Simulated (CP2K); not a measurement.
**AlH2Cl (SMILES [AlH2][Cl]): PM6**

What is the vertical singlet–triplet gap of AlH2Cl at PM6? 

The calculation is run with CP2K 2026.2.

3 further runs of the same task are left out: 1 that didn't finish, 2 set aside as unsound or not needed.

## 1. The system as given

AlH2Cl: 4 atoms, total charge 0, spin state singlet. As SMILES, `[AlH2][Cl]`. The shape comes from GFN2-xTB, which is rough for such elements, and wasn't checked as a minimum.

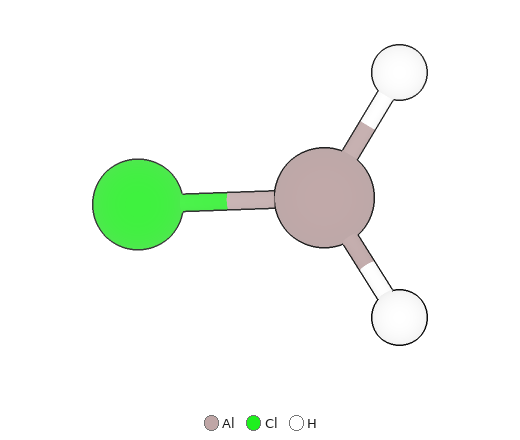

The structure, seen from a chosen angle (aluminium light grey, chlorine green, hydrogen white).

## 2. Energy and forces at PM6

File run.inp:

```
&GLOBAL
    PROJECT run
    RUN_TYPE ENERGY_FORCE
    PRINT_LEVEL MEDIUM
&END
&FORCE_EVAL
    METHOD Quickstep
    &DFT
        &QS
            METHOD PM6
            EPS_DEFAULT 1.0E-10
            &SE
                &COULOMB
                    CUTOFF [angstrom] 50
                    RC_RANGE [angstrom] 0
                &END
                &EXCHANGE
                    CUTOFF [angstrom] 50
                    RC_RANGE [angstrom] 0
                &END
            &END
        &END
        ! no periodic images
        &POISSON
            PERIODIC NONE
            POISSON_SOLVER ANALYTIC
        &END
        &SCF
            SCF_GUESS ATOMIC
            EPS_SCF 1.0E-07
            MAX_SCF 40
            &OT
                MINIMIZER DIIS
                PRECONDITIONER FULL_SINGLE_INVERSE
            &END
            &OUTER_SCF
                EPS_SCF 1.0E-07
                MAX_SCF 10
            &END
        &END
        &PRINT
            &MOMENTS
                PERIODIC F
                REFERENCE COM
                MAX_MOMENT 1
            &END
            &MO_CUBES
                NLUMO 1
                NHOMO -1
                WRITE_CUBE F
            &END
            &HIRSHFELD OFF
            &END
        &END
    &END
    &SUBSYS
        ! box in angstrom
        &CELL
            ABC 14.6 13.9 14.7
            PERIODIC NONE
        &END
        &COORD
            Al     7.270370     6.894395     7.162630
            Cl     8.579410     6.756865     8.686510
            H      6.020590     6.002565     7.081930
            H      7.462840     7.897435     6.013490
        &END
    &END
    &PRINT
        &FORCES ON
        &END
    &END
&END
```

Run with:

```
$ OMP_NUM_THREADS=1 cp2k.psmp -i run.inp > run.out 2>&1
```

Output:

```text
CP2K| version string:                                       CP2K version 2026.2
[...]
 GLOBAL| Method name                                                        CP2K
[...]
 GLOBAL| Run type                                                   ENERGY_FORCE
[...]
                             - Atoms:                                          4
[...]
                             - Spherical basis functions:                     20
[...]
 Number of electrons:                                                         12
[...]
     1 OT DIIS     0.80E-01    0.0     0.27508982       -10.1089952658 -1.01E+01
[...]
     6 OT DIIS     0.80E-01    0.0     0.00000004       -12.2094098457 -4.83E-13
  *** SCF run converged in     6 steps ***
  Core-core repulsion energy [eV]:                            237.67928292289895
  Core Hamiltonian energy [eV]:                              -525.67098248329262
  Two-electron integral energy [eV]:                          -88.48647682592373
  Electronic energy [eV]:                                    -569.91422089625451
  Total energy [eV]:                                         -332.23493797335556
  Atomic reference energy [eV]:                               332.68816741532657
  Heat of formation [kcal/mol]:                                10.45172005348527
[...]
 SE_DIPOLE| Moment [Debye]          0.91468659      -0.09599227       1.06598907
 SE_DIPOLE| Derivative [a.u.]       0.00000000       0.00000000       0.00000000
 *** WARNING in qs_scf_post_se.F:140 :: Printing of MO cube files not ***
 *** implemented for Semi-Empirical method.                           ***
 ENERGY| Total FORCE_EVAL ( QS ) energy [hartree]            -12.209409845699863
 FORCES| Atomic forces [hartree/bohr]
 FORCES|   Atom     x               y               z               |f|
 FORCES|      1 -2.19394851E-02  2.29310470E-03 -2.54866799E-02   3.37071238E-02
 FORCES|      2  2.34595898E-02 -2.46324240E-03  2.72965142E-02   3.60765797E-02
 FORCES|      3 -9.65635492E-03 -1.16055583E-02  5.68883566E-03   1.61337232E-02
 FORCES|      4  8.13625030E-03  1.17756960E-02 -7.49866995E-03   1.61584540E-02
 FORCES| Sum     0.00000000E+00 -4.16333634E-17  1.66533454E-16
 FORCES| Total atomic force                                       1.71658755E-16
[...]
```

Wall time 1.1 s (1 thread of Intel Xeon 6975P-C (Granite Rapids), shared host); peak memory 0.19 GiB.

## 3. The triplet at the same level

File job.inp:

```
&FORCE_EVAL
  METHOD QUICKSTEP
  &DFT
    MULTIPLICITY 3
    UNRESTRICTED_KOHN_SHAM T
    &QS
      METHOD PM6
      EPS_DEFAULT 1.0E-10
      &SE
        &COULOMB
          CUTOFF [angstrom] 50
          RC_RANGE [angstrom] 0
        &END COULOMB
        &EXCHANGE
          CUTOFF [angstrom] 50
          RC_RANGE [angstrom] 0
        &END EXCHANGE
      &END SE
    &END QS
    &POISSON
      PERIODIC NONE
      POISSON_SOLVER ANALYTIC
    &END POISSON
    &SCF
      SCF_GUESS ATOMIC
      EPS_SCF 1.0E-07
      MAX_SCF 80
      ADDED_MOS 8
      &DIAGONALIZATION
        ALGORITHM STANDARD
      &END DIAGONALIZATION
      &MIXING
        METHOD DIRECT_P_MIXING
        ALPHA 0.4
      &END MIXING
    &END SCF
    &PRINT
      &MOMENTS
        PERIODIC F
        REFERENCE COM
        MAX_MOMENT 1
      &END MOMENTS
      &MO ON
        ENERGIES T
        OCCUPATION_NUMBERS T
        NDIGITS 6
        &EACH
          QS_SCF 0
        &END EACH
        ADD_LAST NUMERIC
      &END MO
      &HIRSHFELD OFF
      &END HIRSHFELD
    &END PRINT
  &END DFT
  &SUBSYS
    &CELL
      ABC 14.6 13.9 14.7
      PERIODIC NONE
    &END CELL
    &COORD
      Al     7.270370     6.894395     7.162630
      Cl     8.579410     6.756865     8.686510
      H      6.020590     6.002565     7.081930
      H      7.462840     7.897435     6.013490
    &END COORD
  &END SUBSYS
  &PRINT
    &FORCES ON
    &END FORCES
  &END PRINT
&END FORCE_EVAL

&GLOBAL
  PROJECT_NAME job
  RUN_TYPE ENERGY_FORCE
  PRINT_LEVEL MEDIUM
&END GLOBAL
```

Run with:

```
$ OMP_NUM_THREADS=1 cp2k.psmp -i job.inp -o job.out
```

Output:

```text
CP2K| version string:                                       CP2K version 2026.2
[...]
 GLOBAL| Method name                                                        CP2K
[...]
 GLOBAL| Run type                                                   ENERGY_FORCE
[...]
                             - Atoms:                                          4
[...]
                             - Spherical basis functions:                     20
[...]
 Number of electrons:                                                          7
[...]
     1 P_Mix/Diag. 0.40E+00    0.0     0.33334655       -10.2613483178 -1.03E+01
[...]
    28 DIIS/Diag.  0.49E-07    0.0     0.00000007       -12.0111281218 -6.04E-14
  *** SCF run converged in    28 steps ***
  Core-core repulsion energy [eV]:                            237.67928292289895
  Core Hamiltonian energy [eV]:                              -514.59952683522317
  Two-electron integral energy [eV]:                          -99.83834791888054
  Electronic energy [eV]:                                    -564.51870079466346
  Total energy [eV]:                                         -326.83941787176445
  Atomic reference energy [eV]:                               332.68816741532657
  Heat of formation [kcal/mol]:                               134.87537929226221
[...]
 SE_DIPOLE| Moment [Debye]          0.00884743      -0.00130799       0.00754901
 SE_DIPOLE| Derivative [a.u.]       0.00000000       0.00000000       0.00000000
 ENERGY| Total FORCE_EVAL ( QS ) energy [hartree]            -12.011128121770158
 FORCES| Atomic forces [hartree/bohr]
 FORCES|   Atom     x               y               z               |f|
 FORCES|      1  2.92255450E-03 -3.22306465E-04  3.28457288E-03   4.40835857E-03
 FORCES|      2  2.62688473E-02 -2.75520835E-03  3.06043349E-02   4.04260909E-02
 FORCES|      3 -3.38185797E-02 -2.37152086E-02 -2.70602569E-03   4.13935989E-02
 FORCES|      4  4.62717795E-03  2.67927234E-02 -3.11828821E-02   4.13718859E-02
 FORCES| Sum    -7.63278329E-17  3.46944695E-17  2.08166817E-16
 FORCES| Total atomic force                                       2.24417174E-16
[...]
```

Wall time 0.93 s (1 thread of Intel Xeon 6975P-C (Granite Rapids), shared host); peak memory 0.19 GiB.

## 4. Summary of results

Level: PM6.

| quantity | value |
| --- | --- |
| singlet: total energy | -12.20941 Eh |
| singlet: dipole moment | 1.41 D |
| singlet: heat of formation at this unrelaxed shape | 10.5 kcal/mol |
| singlet: largest force on an atom | 1.855 eV/Å |
| triplet: total energy | -12.01113 Eh |
| triplet: dipole moment | 0.01 D |
| triplet: HOMO energy (highest over α and β) | -5.93 eV |
| triplet: LUMO energy (lowest over α and β) | -5.19 eV |
| triplet: heat of formation at this unrelaxed shape | 134.9 kcal/mol |
| triplet: largest force on an atom | 2.129 eV/Å |
| vertical energy of the triplet above the singlet | 5.396 eV |

What this shows: At this shape the triplet lies 5.40 eV (521 kJ/mol) above the singlet. The largest force (singlet) is 1.86 eV/Å: the shape isn't a stationary point for this species at this level.
